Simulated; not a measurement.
**Loss of CH3F: C2H3F2 → CF + CH3F**

Species: C2H3F2 `[CH2]C(F)F`, doublet; CF, doublet; CH3F (fluoromethane) `CF`, singlet. 

Shapes, held fixed at every level: PBE0-D4/def2-TZVP. Flexible molecules stand in one conformer, not always the lowest. Programs: an electronic-structure code. The zero-point and thermal change to 298 K, harmonic and unscaled (PBE0-D4/def2-TZVP), is -4.2 kJ/mol.

```csv
level,kind,ΔH(298 K) (kJ/mol),less CCSD(T)/CBS estimate
HF/def2-SVP,Hartree–Fock,+272.9,-17.7
HF/def2-TZVPP,Hartree–Fock,+252.0,-38.6
r2SCAN-D4/def2-TZVPP,meta-GGA,+320.2,+29.6
r2SCAN0-D4/def2-TZVPP,global hybrid,+322.3,+31.7
B2PLYP/def2-TZVPP,double hybrid,+287.1,-3.5
CCSD/def2-SVP,coupled cluster or CI,+291.0,+0.4
CCSD(T)/def2-TZVPP,coupled cluster or CI,+284.5,-6.1
CCSD(T)/CBS estimate,coupled cluster or CI,+290.6,0.0
```

The highest level, CCSD(T)/CBS estimate, gives ΔH(298 K) = +290.6 kJ/mol; the levels span +252.0 to +322.3. The column of differences is taken from that level and isn't an error. No measured value is set beside it here. Open shells run unrestricted unless RO is named. The CBS estimate extrapolates MP2 from def2-TZVPP and def2-QZVPP and adds CCSD(T) − MP2 in the triple-zeta set or, for some species, extrapolates the CCSD(T) correlation energy itself, cores frozen.

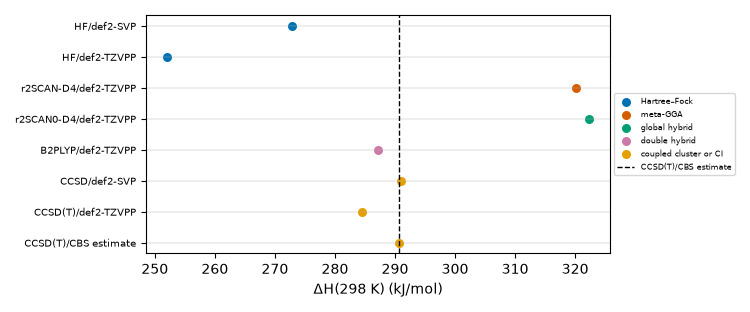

The values of the table, level by level.

Timing: 18 of the runs behind this (inputs of 2 to 7 atoms) took 0.25 to 71 s of wall time each (median 1.6 s), on 2 threads of AMD EPYC 7R13 (where recorded), plus one NVIDIA H100 GPU for one of the runs. Some hosts and some GPUs were shared with other jobs. The program was a development build.
